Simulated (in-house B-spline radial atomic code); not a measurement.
**Er⁸⁺: excited configurations**

How much energy does it take to promote electrons of Er⁸⁺ to other shells? Each configuration is solved by itself and compared with the reference.

Program: in-house B-spline radial atomic code version 1. Level of theory: Dirac-Hartree-Fock, average of configuration, Fermi nucleus, basis-set limit. These are calculated values, not measurements, unless marked.

**1. The atom as given**

| Item | Value |
| --- | --- |
| element | erbium (Z = 68) |
| charge | +8 |
| electrons | 60 |
| configuration | [Kr] 4d10 4f10 5s2 5p2 |
| Hamiltonian | Dirac-Coulomb |
| nucleus | Fermi, rms radius 5.252 fm |

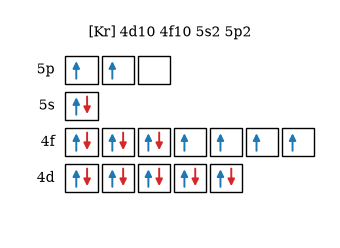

Outer shells as boxes.

The boxes draw the filling by Hund's rule, which heavy ions in jj coupling don't follow; these runs average over all states of the configuration.

Settings, as recorded:

```ini
Z = 68
electrons = 60.0
configuration = [Kr] 4d10 4f10 5s2 5p2
hamiltonian = dirac
method = hf
spin_polarised = False
nucleus = fermi
rms_radius = 5.2516
mass_number = 166
atomic_mass = 165.930301067
speed_of_light = 137.035999084
```

The reference is known from an earlier run: -13074.375481 hartree in all. Up to eight levels, counted from the top:

| orbital | occupation | energy (eV) | <r> (bohr) |
| --- | --- | --- | --- |
| 4p3/2 | 4 | -471.36 | 0.5464 |
| 4d3/2 | 4 | -326.53 | 0.5724 |
| 4d5/2 | 6 | -318.20 | 0.5829 |
| 5s1/2 | 2 | -174.15 | 1.160 |
| 5p1/2 | 0.666667 | -149.13 | 1.244 |
| 4f5/2 | 4.28571 | -144.12 | 0.6778 |
| 4f7/2 | 5.71429 | -142.85 | 0.6849 |
| 5p3/2 | 1.33333 | -141.39 | 1.305 |

**2. [Kr] 4d9 4f10 5s2 5p2 8p1**

Settings: those of step 1 with these lines changed.

```diff
@@ -2,3 +2,3 @@
 electrons = 60.0
-configuration = [Kr] 4d10 4f10 5s2 5p2
+configuration = [Kr] 4d9 4f10 5s2 5p2 8p1
 hamiltonian = dirac
```

From the run's result record (rounded, not every field):

```text
status: converged
iterations: 10
energy [hartree]: {"total": -13063.9298295, "kinetic": 14416.8659009, "nuclear": -31991.9964495, "coulomb": 4775.22730218, "exact_exchange": -264.026583098}
breit [hartree]: {"gaunt": 14.28433, "retardation": -1.506461, "frequency_dependence": -0.2155954}
qed [hartree]: {"self_energy": 10.17009, "uehling": -1.743232, "wichmann_kroll": 0.06071994}
recoil [hartree]: 0.0274103
total_with_corrections [hartree]: -13042.8525669
orbitals [hartree, bohr; first row names the columns]:
  - ["name", "occ", "eps", "<r>"]
  - ["1s1/2", 2.0, -2131.3121, 0.020368]
  - ["2s1/2", 2.0, -367.64706, 0.085817]
  - ["2p1/2", 2.0, -349.6403, 0.071547]
  - ["2p3/2", 4.0, -315.85854, 0.07878]
  - ["3s1/2", 2.0, -88.948359, 0.22413]
  - ["3p1/2", 2.0, -81.056981, 0.21425]
  - ["3p3/2", 4.0, -73.829087, 0.2277]
  - ["3d3/2", 4.0, -60.535801, 0.20127]
  - ["3d5/2", 6.0, -58.974233, 0.20547]
  - ["4s1/2", 2.0, -23.086677, 0.50566]
  - ["4p1/2", 2.0, -19.838241, 0.51536]
  - ["4p3/2", 4.0, -18.176414, 0.54389]
  - ["4d3/2", 3.6, -12.894697, 0.56734]
  - ["4d5/2", 5.4, -12.585148, 0.57749]
  - ["4f5/2", 4.2857, -6.1276168, 0.65453]
  - ["4f7/2", 5.7143, -6.0784491, 0.66073]
  - ["5s1/2", 2.0, -7.0011571, 1.1335]
  - ["5p1/2", 0.66667, -6.0482256, 1.2078]
  - ["5p3/2", 1.3333, -5.7394147, 1.2651]
  - ["8p1/2", 0.33333, -1.1786047, 5.6678]
  - ["8p3/2", 0.66667, -1.153788, 5.7919]
sum_r [bohr^k]: {"-1": 470.488, "1": 30.96481, "2": 55.30242}
energy_minus_base [hartree]: 10.4456513
energy_minus_base_with_corrections [hartree]: 10.4396477
```

Run time: 2.5 s. Hardware: 1 thread, shared host.

energy_minus_base is the energy less that of the reference run.

**3. Run with [Kr] 4d10 4f9 5s2 5p2 7p1**

Settings: those of step 2 with these lines changed.

```diff
@@ -2,3 +2,3 @@
 electrons = 60.0
-configuration = [Kr] 4d9 4f10 5s2 5p2 8p1
+configuration = [Kr] 4d10 4f9 5s2 5p2 7p1
 hamiltonian = dirac
```

From the record:

```text
status: converged
iterations: 10
energy [hartree]: {"total": -13070.9580789, "kinetic": 14424.0912545, "nuclear": -32017.0783358, "coulomb": 4787.28843863, "exact_exchange": -265.259436289}
breit [hartree]: {"gaunt": 14.29816, "retardation": -1.508583, "frequency_dependence": -0.215579}
qed [hartree]: {"self_energy": 10.1696, "uehling": -1.743124, "wichmann_kroll": 0.0607162}
recoil [hartree]: 0.02740886
total_with_corrections [hartree]: -13049.8694796
orbitals [hartree, bohr; first row names the columns]:
  - ["name", "occ", "eps", "<r>"]
  - ["1s1/2", 2.0, -2130.9371, 0.020368]
  - ["2s1/2", 2.0, -367.31689, 0.085827]
  - ["2p1/2", 2.0, -349.29802, 0.071557]
  - ["2p3/2", 4.0, -315.52348, 0.078792]
  - ["3s1/2", 2.0, -88.7523, 0.2242]
  - ["3p1/2", 2.0, -80.852704, 0.21434]
  - ["3p3/2", 4.0, -73.631865, 0.2278]
  - ["3d3/2", 4.0, -60.322463, 0.20113]
  - ["3d5/2", 6.0, -58.763678, 0.20532]
  - ["4s1/2", 2.0, -22.972382, 0.50597]
  - ["4p1/2", 2.0, -19.738094, 0.5157]
  - ["4p3/2", 4.0, -18.07774, 0.54424]
  - ["4d3/2", 4.0, -12.729797, 0.56843]
  - ["4d5/2", 6.0, -12.420043, 0.57867]
  - ["4f5/2", 3.8571, -6.0222549, 0.6564]
  - ["4f7/2", 5.1429, -5.9736036, 0.66266]
  - ["5s1/2", 2.0, -6.904293, 1.1357]
  - ["5p1/2", 0.66667, -5.9540039, 1.2095]
  - ["5p3/2", 1.3333, -5.647299, 1.267]
  - ["7p1/2", 0.33333, -1.7218626, 3.8742]
  - ["7p3/2", 0.66667, -1.6780772, 3.9779]
sum_r [bohr^k]: {"-1": 470.8568, "1": 29.11157, "2": 35.69964}
energy_minus_base [hartree]: 3.41740189
energy_minus_base_with_corrections [hartree]: 3.42273501
```

It took 2.4 s on 1 thread, shared host.

**4. Configuration [Kr] 4d10 4f10 5s2 5p1 8f1**

Settings: those of step 3 with these lines changed.

```diff
@@ -2,3 +2,3 @@
 electrons = 60.0
-configuration = [Kr] 4d10 4f9 5s2 5p2 7p1
+configuration = [Kr] 4d10 4f10 5s2 5p1 8f1
 hamiltonian = dirac
```

From the record:

```text
status: converged
iterations: 10
energy [hartree]: {"total": -13069.8902775, "kinetic": 14422.2568133, "nuclear": -32024.1894575, "coulomb": 4798.31378533, "exact_exchange": -266.271418628}
breit [hartree]: {"gaunt": 14.28672, "retardation": -1.506778, "frequency_dependence": -0.2152757}
qed [hartree]: {"self_energy": 10.1683, "uehling": -1.743017, "wichmann_kroll": 0.06071223}
recoil [hartree]: 0.02739123
total_with_corrections [hartree]: -13048.8122257
orbitals [hartree, bohr; first row names the columns]:
  - ["name", "occ", "eps", "<r>"]
  - ["1s1/2", 2.0, -2130.8171, 0.020368]
  - ["2s1/2", 2.0, -367.13969, 0.085821]
  - ["2p1/2", 2.0, -349.13053, 0.071552]
  - ["2p3/2", 4.0, -315.3503, 0.078786]
  - ["3s1/2", 2.0, -88.512125, 0.22419]
  - ["3p1/2", 2.0, -80.615265, 0.21433]
  - ["3p3/2", 4.0, -73.392303, 0.22779]
  - ["3d3/2", 4.0, -60.09533, 0.20111]
  - ["3d5/2", 6.0, -58.535119, 0.20531]
  - ["4s1/2", 2.0, -22.773171, 0.50726]
  - ["4p1/2", 2.0, -19.546055, 0.51738]
  - ["4p3/2", 4.0, -17.89742, 0.54624]
  - ["4d3/2", 4.0, -12.578857, 0.5716]
  - ["4d5/2", 6.0, -12.272539, 0.58211]
  - ["4f5/2", 4.2857, -5.8687388, 0.67121]
  - ["4f7/2", 5.7143, -5.8218959, 0.67801]
  - ["5s1/2", 2.0, -6.8500097, 1.1468]
  - ["5p1/2", 0.33333, -5.9651756, 1.2251]
  - ["5p3/2", 0.66667, -5.67112, 1.2833]
  - ["8f5/2", 0.42857, -0.78900638, 7.906]
  - ["8f7/2", 0.57143, -0.78786532, 7.9184]
sum_r [bohr^k]: {"-1": 470.9614, "1": 32.72991, "2": 88.21394}
energy_minus_base [hartree]: 4.48520336
energy_minus_base_with_corrections [hartree]: 4.4799889
```

It took 2.5 s on 1 thread, shared host.

**5. Configuration [Kr] 4d10 4f10 5s2 5p1 6d1**

Settings: those of step 4 with these lines changed.

```diff
@@ -2,3 +2,3 @@
 electrons = 60.0
-configuration = [Kr] 4d10 4f10 5s2 5p1 8f1
+configuration = [Kr] 4d10 4f10 5s2 5p1 6d1
 hamiltonian = dirac
```

From the record:

```text
status: converged
iterations: 10
energy [hartree]: {"total": -13071.2175112, "kinetic": 14423.5844456, "nuclear": -32040.2978269, "coulomb": 4811.79763609, "exact_exchange": -266.301766023}
breit [hartree]: {"gaunt": 14.28735, "retardation": -1.506889, "frequency_dependence": -0.2152736}
qed [hartree]: {"self_energy": 10.16823, "uehling": -1.743005, "wichmann_kroll": 0.06071179}
recoil [hartree]: 0.02739427
total_with_corrections [hartree]: -13050.1389986
orbitals [hartree, bohr; first row names the columns]:
  - ["name", "occ", "eps", "<r>"]
  - ["1s1/2", 2.0, -2130.5795, 0.020368]
  - ["2s1/2", 2.0, -366.90385, 0.085822]
  - ["2p1/2", 2.0, -348.89419, 0.071552]
  - ["2p3/2", 4.0, -315.11427, 0.078787]
  - ["3s1/2", 2.0, -88.282474, 0.22419]
  - ["3p1/2", 2.0, -80.385272, 0.21433]
  - ["3p3/2", 4.0, -73.162672, 0.2278]
  - ["3d3/2", 4.0, -59.864908, 0.20112]
  - ["3d5/2", 6.0, -58.304833, 0.20531]
  - ["4s1/2", 2.0, -22.546765, 0.50728]
  - ["4p1/2", 2.0, -19.319854, 0.5174]
  - ["4p3/2", 4.0, -17.6713, 0.54627]
  - ["4d3/2", 4.0, -12.353388, 0.57167]
  - ["4d5/2", 6.0, -12.047151, 0.58219]
  - ["4f5/2", 4.2857, -5.6436652, 0.67226]
  - ["4f7/2", 5.7143, -5.5968865, 0.6791]
  - ["5s1/2", 2.0, -6.637116, 1.1484]
  - ["5p1/2", 0.33333, -5.7549548, 1.2272]
  - ["5p3/2", 0.66667, -5.4624781, 1.2858]
  - ["6d3/2", 0.4, -2.1256188, 2.9214]
  - ["6d5/2", 0.6, -2.1098027, 2.9452]
sum_r [bohr^k]: {"-1": 471.1983, "1": 27.76991, "2": 27.32055}
energy_minus_base [hartree]: 3.15796965
energy_minus_base_with_corrections [hartree]: 3.15321602
```

It took 2.3 s on 1 thread, shared host.

**6. Configuration [Kr] 4d10 4f10 5s2 5p1 8g1**

Settings: those of step 5 with these lines changed.

```diff
@@ -2,3 +2,3 @@
 electrons = 60.0
-configuration = [Kr] 4d10 4f10 5s2 5p1 6d1
+configuration = [Kr] 4d10 4f10 5s2 5p1 8g1
 hamiltonian = dirac
```

From the record:

```text
status: converged
iterations: 10
energy [hartree]: {"total": -13069.7449883, "kinetic": 14422.1179007, "nuclear": -32022.4118267, "coulomb": 4796.81332928, "exact_exchange": -266.26439164}
breit [hartree]: {"gaunt": 14.28676, "retardation": -1.506782, "frequency_dependence": -0.2152772}
qed [hartree]: {"self_energy": 10.16832, "uehling": -1.74302, "wichmann_kroll": 0.06071233}
recoil [hartree]: 0.02739093
total_with_corrections [hartree]: -13048.6668805
orbitals [hartree, bohr; first row names the columns]:
  - ["name", "occ", "eps", "<r>"]
  - ["1s1/2", 2.0, -2130.8434, 0.020368]
  - ["2s1/2", 2.0, -367.16651, 0.085821]
  - ["2p1/2", 2.0, -349.15724, 0.071552]
  - ["2p3/2", 4.0, -315.37706, 0.078786]
  - ["3s1/2", 2.0, -88.53923, 0.22419]
  - ["3p1/2", 2.0, -80.642342, 0.21433]
  - ["3p3/2", 4.0, -73.419332, 0.22779]
  - ["3d3/2", 4.0, -60.122347, 0.20111]
  - ["3d5/2", 6.0, -58.56213, 0.20531]
  - ["4s1/2", 2.0, -22.798123, 0.50723]
  - ["4p1/2", 2.0, -19.570891, 0.51735]
  - ["4p3/2", 4.0, -17.922014, 0.5462]
  - ["4d3/2", 4.0, -12.60323, 0.57154]
  - ["4d5/2", 6.0, -12.296837, 0.58204]
  - ["4f5/2", 4.2857, -5.8924869, 0.67102]
  - ["4f7/2", 5.7143, -5.8455998, 0.6778]
  - ["5s1/2", 2.0, -6.8707446, 1.1465]
  - ["5p1/2", 0.33333, -5.985529, 1.2247]
  - ["5p3/2", 0.66667, -5.6912285, 1.283]
  - ["8g7/2", 0.44444, -0.6429871, 9.345]
  - ["8g9/2", 0.55556, -0.64305801, 9.3438]
sum_r [bohr^k]: {"-1": 470.9353, "1": 34.15738, "2": 116.6659}
energy_minus_base [hartree]: 4.63049252
energy_minus_base_with_corrections [hartree]: 4.62533404
```

It took 2.8 s on 1 thread, shared host.

**7. [Kr] 4d10 4f9 5s2 5p2 6f1**

Settings: those of step 6 with these lines changed.

```diff
@@ -2,3 +2,3 @@
 electrons = 60.0
-configuration = [Kr] 4d10 4f10 5s2 5p1 8g1
+configuration = [Kr] 4d10 4f9 5s2 5p2 6f1
 hamiltonian = dirac
```

From the record:

```text
status: converged
iterations: 10
energy [hartree]: {"total": -13070.8031062, "kinetic": 14423.8617505, "nuclear": -32018.0657922, "coulomb": 4788.66439701, "exact_exchange": -265.26346154}
breit [hartree]: {"gaunt": 14.29695, "retardation": -1.508396, "frequency_dependence": -0.2155449}
qed [hartree]: {"self_energy": 10.16949, "uehling": -1.743117, "wichmann_kroll": 0.06071593}
recoil [hartree]: 0.02740879
total_with_corrections [hartree]: -13049.7156035
orbitals [hartree, bohr; first row names the columns]:
  - ["name", "occ", "eps", "<r>"]
  - ["1s1/2", 2.0, -2130.9211, 0.020368]
  - ["2s1/2", 2.0, -367.29536, 0.085826]
  - ["2p1/2", 2.0, -349.27734, 0.071556]
  - ["2p3/2", 4.0, -315.50229, 0.078792]
  - ["3s1/2", 2.0, -88.725921, 0.2242]
  - ["3p1/2", 2.0, -80.826441, 0.21434]
  - ["3p3/2", 4.0, -73.605496, 0.2278]
  - ["3d3/2", 4.0, -60.297078, 0.20113]
  - ["3d5/2", 6.0, -58.738221, 0.20532]
  - ["4s1/2", 2.0, -22.947827, 0.50601]
  - ["4p1/2", 2.0, -19.713616, 0.51576]
  - ["4p3/2", 4.0, -18.053617, 0.5443]
  - ["4d3/2", 4.0, -12.70671, 0.56848]
  - ["4d5/2", 6.0, -12.397051, 0.57872]
  - ["4f5/2", 3.8571, -6.000328, 0.65636]
  - ["4f7/2", 5.1429, -5.9517442, 0.66263]
  - ["5s1/2", 2.0, -6.8827668, 1.1365]
  - ["5p1/2", 0.66667, -5.933201, 1.2121]
  - ["5p3/2", 1.3333, -5.6271269, 1.2699]
  - ["6f5/2", 0.42857, -1.5393932, 3.7418]
  - ["6f7/2", 0.57143, -1.5364355, 3.7507]
sum_r [bohr^k]: {"-1": 470.8713, "1": 28.92293, "2": 34.33507}
energy_minus_base [hartree]: 3.57237458
energy_minus_base_with_corrections [hartree]: 3.57661106
```

Wall time 2.3 s (1 thread, shared host).

**8. The excitation energies**

| net move | configuration | energy above the reference (eV) | with Breit, QED, recoil (eV) | largest <r> (bohr) |
| --- | --- | --- | --- | --- |
| 5p → 6d | [Kr] 4d10 4f10 5s2 5p1 6d1 | 85.933 | 85.803 | 2.95 |
| 4f → 7p | [Kr] 4d10 4f9 5s2 5p2 7p1 | 92.992 | 93.137 | 3.98 |
| 4f → 6f | [Kr] 4d10 4f9 5s2 5p2 6f1 | 97.209 | 97.325 | 3.75 |
| 5p → 8f | [Kr] 4d10 4f10 5s2 5p1 8f1 | 122.05 | 121.91 | 7.92 |
| 5p → 8g | [Kr] 4d10 4f10 5s2 5p1 8g1 | 126.00 | 125.86 | 9.35 |
| 4d → 8p | [Kr] 4d9 4f10 5s2 5p2 8p1 | 284.24 | 284.08 | 5.79 |

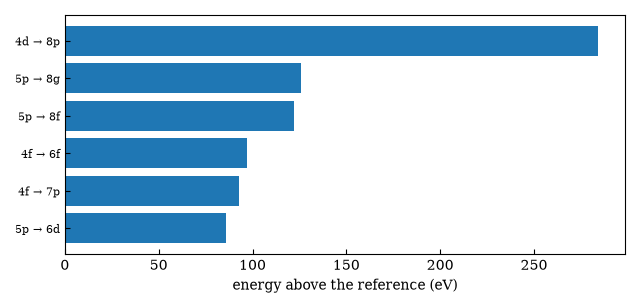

The configurations in order of energy, labelled by the net move of electrons.

Quantum defects of the promoted electron, δ = n − ζ/√(−2ε) with ζ = 9 and ε its orbital energy in hartree:

| promotion | δ |
| --- | --- |
| 5p → 6d | 1.625 |
| 4f → 7p | 2.109 |
| 4f → 6f | 0.868 |
| 5p → 8f | 0.833 |
| 5p → 8g | 0.064 |
| 4d → 8p | 2.096 |

What this shows: The lowest of them is 5p → 6d at 85.933 eV and the highest 4d → 8p at 284.24 eV. Koopmans' estimate of the ionisation threshold is 141.39 eV; 1 configuration exceeds it by over 2 % and could autoionise. Of those tabulated, the defect is largest for 7p (2.11) and least for 8g (0.06): low angular momentum penetrates the core, high angular momentum stays outside it. Two partly filled shells share a symmetry and can mix in the average, which may lower the energy, for: 4f → 7p; 4f → 6f; 5p → 8f; 4d → 8p. These are averages over configurations, without correlation, not spectroscopic levels.
